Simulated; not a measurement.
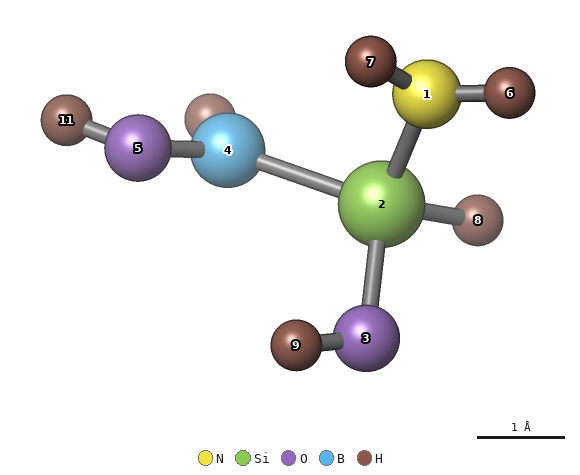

BSiNH6O2, before the relaxation. Style: ball-and-stick. Shown at a tilt.

The start comes from PBE-D4/def2-SVP.

The calculation used RKS PBE0-D4/def2-TZVP.

Input file:
```yaml
crystal:
  periodic: [false, false, false]
  atoms:
    - {symbol: N, position_ang: [0.022620, 0.869332, 1.565351]}
    - {symbol: Si, position_ang: [-0.823723, 0.214693, 0.185949]}
    - {symbol: O, position_ang: [-1.176040, 1.287542, -1.089422]}
    - {symbol: B, position_ang: [0.355190, -1.291611, -0.499148]}
    - {symbol: O, position_ang: [1.529990, -0.909026, -1.085453]}
    - {symbol: H, position_ang: [-0.442632, 1.521925, 2.201228]}
    - {symbol: H, position_ang: [1.017182, 1.094731, 1.485136]}
    - {symbol: H, position_ang: [-2.184326, -0.168451, 0.688172]}
    - {symbol: H, position_ang: [-0.392972, 1.482842, -1.634870]}
    - {symbol: H, position_ang: [0.096973, -2.488019, -0.414263]}
    - {symbol: H, position_ang: [2.063137, -1.670858, -1.382081]}
basis:
  gaussian: {orbitals: def2-TZVP}
hamiltonian: {xc: pbe0, dispersion: d4}
relax: {f_tol: 0.005, max_steps: 150}
```

Command:
```bash
dft run in.yaml --threads 4 --pin off --events-out ev --progress --plain --max-ram 10444MiB
```

Q: Where does the relaxation end?

A: Over 27 accepted moves (32 points after the start) the energy falls by 0.069 eV. Largest force component: 0.84 eV/Å at the start, 0.0045 eV/Å at the end. The line search rejected the trial steps at points 5, 15, 21, 23, 25 of the run, counted from 0. H10 moves most after the best rigid fit: 0.49 Å. Largest moves by element: H 0.49 Å, O 0.39 Å, N 0.10 Å, B 0.08 Å, Si 0.07 Å. Some distances before and after: Si2–O3 1.703 → 1.660 Å, N1–Si2 1.746 → 1.718 Å, B4–H10 1.227 → 1.206 Å, N1–H6 1.023 → 1.007 Å. Among the angles between lasting bonds that change: Si2–O3–H9 112.3° → 115.6°, Si2–N1–H7 119.5° → 121.5°. Among other motions, groups turn about Si2–B4 by about 25°.

Step by step:

```csv
step,"E − E(0), eV","largest force component, eV/Å",note
0,0.0000,0.8374,
1,-0.0496,0.4908,
2,-0.0636,0.0962,
3,-0.0642,0.1454,
4,-0.0662,0.0783,
5,-0.0658,0.2224,rejected
6,-0.0674,0.0298,
7,-0.0677,0.0155,
8,-0.0678,0.0088,
9,-0.0678,0.0058,
10,-0.0679,0.0177,
11,-0.0680,0.0435,
12,-0.0680,0.0332,
13,-0.0682,0.0069,
15,-0.0680,0.1351,rejected
16,-0.0685,0.0418,
17,-0.0685,0.0689,
18,-0.0686,0.0414,
19,-0.0687,0.0235,
20,-0.0688,0.0177,
22,-0.0690,0.0242,
23,-0.0689,0.0814,rejected
24,-0.0690,0.0201,
25,-0.0690,0.0439,rejected
26,-0.0691,0.0089,
27,-0.0691,0.0197,
29,-0.0691,0.0071,
30,-0.0691,0.0035,
31,-0.0691,0.0026,
32,-0.0691,0.0045,
```

Final geometry:

```xyz
11

N    -0.0632    0.8796    1.6211
Si   -0.7716    0.2542    0.1869
O    -0.9983    1.3206   -1.0644
B     0.4150   -1.2664   -0.4452
O     1.3220   -0.9686   -1.4109
H    -0.5943    1.4611    2.2493
H     0.9188    1.0964    1.6715
H    -2.1495   -0.1394    0.5756
H    -0.2594    1.4134   -1.6684
H     0.3757   -2.3940   -0.0204
H     1.8702   -1.7137   -1.6745
```

The end point in the same view:

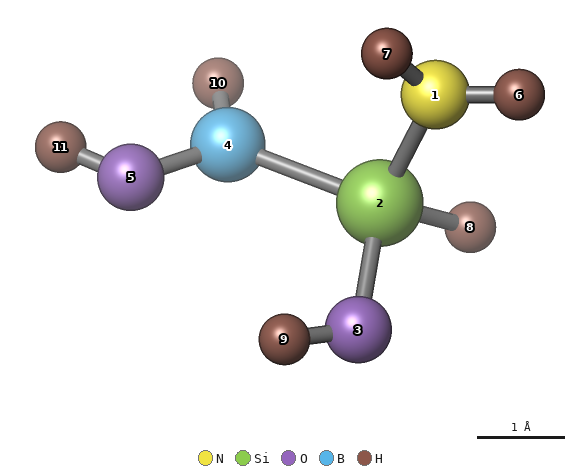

Timing: the PBE0-D4/def2-TZVP relaxation behind this (11 atoms in its input) took 98 s on 4 threads of Arm Neoverse V1. The host was shared, and the program was a development build.
